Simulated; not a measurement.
**CH4CdOS: density, localisation and related maps**

```xyz
8

C     0.1487    1.8553   -0.2547
Cd    0.3233   -1.2834    0.6070
O    -0.5423   -3.0524    0.6077
S     1.3059    0.8278    0.7186
H     0.5580    2.8754   -0.2378
H     0.0830    1.5317   -1.3027
H    -0.8575    1.8843    0.1855
H    -0.2625   -3.5856   -0.1452
```

Geometry: PBE0-D4/def2-SVP; core potentials replace the inner electrons of Cd.

Computed with isolated molecule in a Gaussian basis; Kohn-Sham density functional theory, functional PBE0.

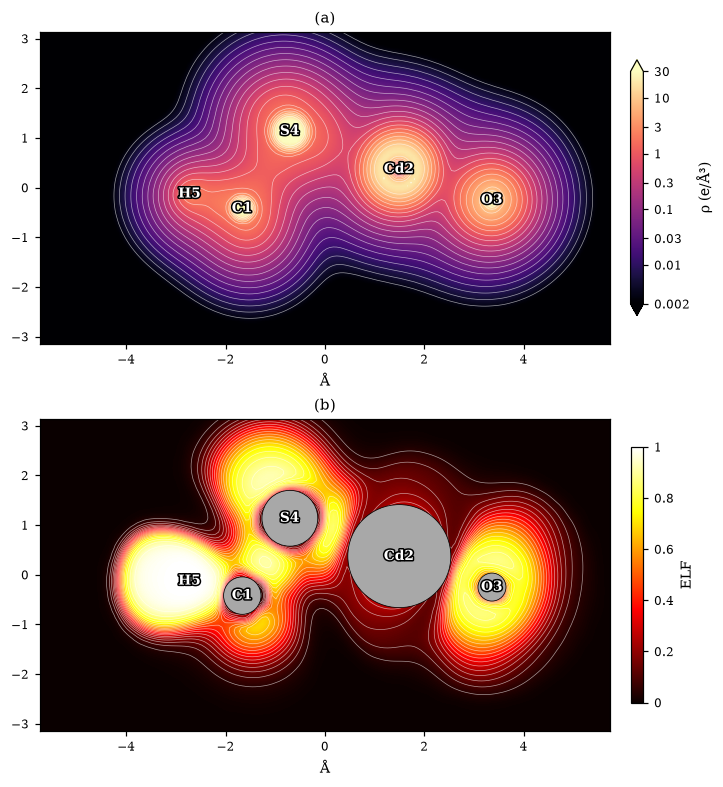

Figure 1. (a) electron density; (b) ELF on the plane of atoms S4, C1 and H5. Grey discs cover the atomic cores in the ELF map.

Read the bonding off the picture.

Answer. The plane passes through C, Cd, O, S and H nuclei.
C–S (1.83 Å): the density is about 1.2 e/Å³ at the midpoint; the ELF peaks at about 0.90 between the atoms; a covalent bond.
Cd–O (1.97 Å): ρ is about 0.82 e/Å³ halfway; the ELF peaks at about 0.85 in the valence shell of O, 0.6 Å from its nucleus, and drops to about 0.15 between the two atoms.
Cd–S (2.33 Å): ρ at the midpoint is about 0.62 e/Å³; the ELF peaks at about 0.85 in the valence shell of S, 0.9 Å from its nucleus, and is about 0.45 at the midpoint.
C–H (1.10 Å): the density is about 2 e/Å³ at the midpoint; the ELF climbs to about 1 towards the hydrogen, as it does in any bond to H; an ordinary covalent bond to hydrogen.
The ELF also peaks beside O3 and S4, away from the bonds: lone-pair regions.

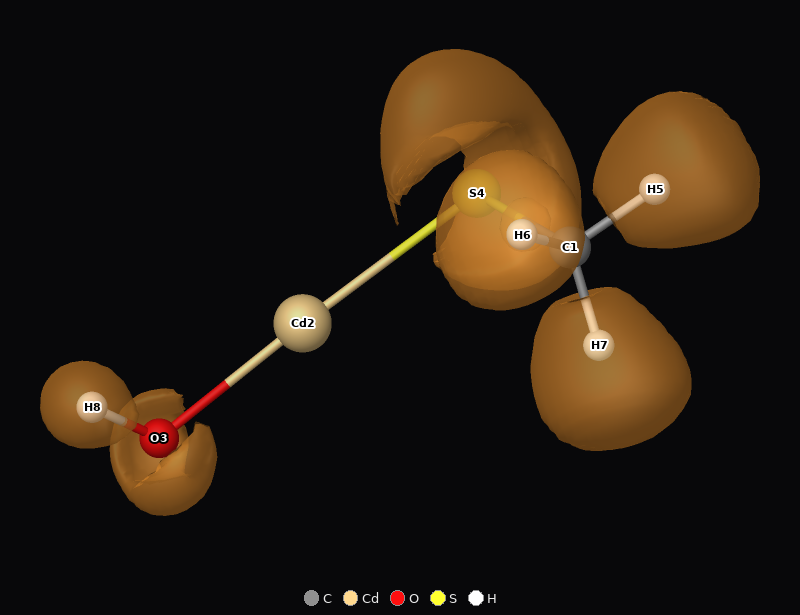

Figure 2. Isosurface of the ELF at 0.85 (orange), seen at an oblique angle. Core shells and regions of very low density are left out.

Where are the electrons localised?

Answer. The ELF exceeds this value in one region between bonded C–S atoms (shared pairs), four regions around hydrogen nuclei, one lobe on O, pointing away from the bonds (lone pairs, which may merge into one lobe) and one region wrapped around S (its valence shell).

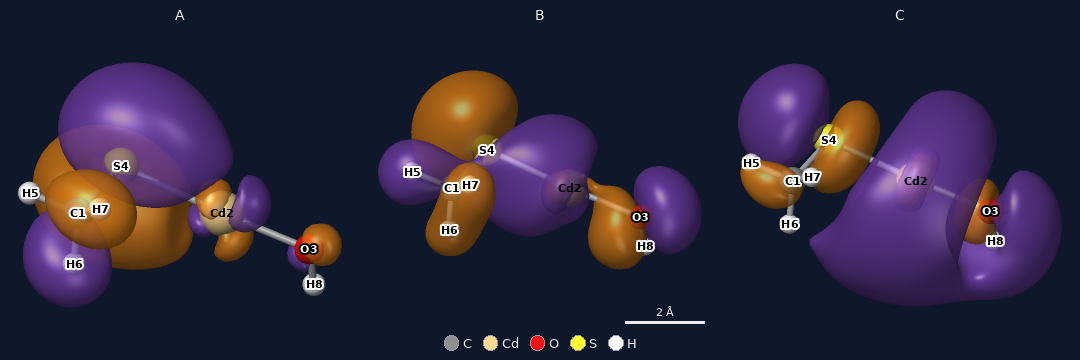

Figure 3. Three frontier orbitals at ±0.05 Å⁻³ᐟ² (orange and purple are the two phases), in no order.

Order the three orbitals by energy and name them.

Answer. B is the HOMO−1 (−7.93 eV). It lies mainly on S4 (about 50 %), O3 (about 20 %), Cd2 (about 15 %) and C1 (about 5 %); largely a combination of lone pairs on S4 and O3. A is the HOMO (−6.79 eV). By Hirshfeld shares it lies mainly on S4 (about 80 %), Cd2 (about 10 %) and C1 (about 5 %); largely a lone pair of S4. C is the LUMO (−1.41 eV). It lies mainly on Cd2 (about 55 %), S4 (about 20 %), O3 (about 15 %) and H8 (about 5 %).

What is the HOMO–LUMO gap?

Answer. 5.38 eV between the orbital energies.

Run time: the run behind this (8 atoms in its input) needed 6.3 s of wall time on 2 threads of Arm Neoverse V1. The command was `dft run input.yaml --threads 2 --pin off --max-ram 5220MiB --events-out events.jsonl --progress --plain --runs-dir runs`. The host was shared with other jobs. The program was a development build.
